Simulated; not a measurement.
# Honeycomb ZnO bilayer: how its atoms lie

Honeycomb ZnO bilayer; a = 3.289 Å in the plane. Cell and atoms were relaxed with PBE with D3(BJ) dispersion.

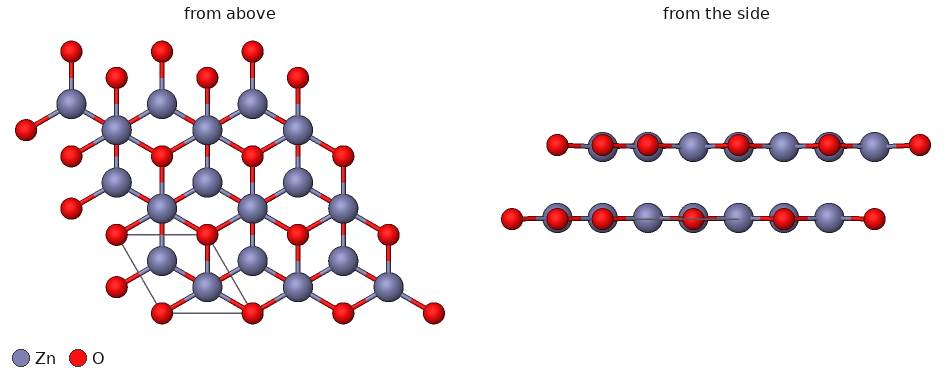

Two layers lie on one another. The gap between them, from the highest nuclei of one to the lowest of the next, measures 2.57 Å, and no bonds cross it. The closest atoms on its two sides are 2.62 Å apart. Around each Zn lie three O, in a flat triangle, 1.90 Å away.

Measured cost: 29 s on 4 threads of Arm Neoverse V1, shared host (cell relaxation, PBE-D3(BJ), ZnO, 4 atoms, k-mesh 12×12×1, cutoff 420 eV).
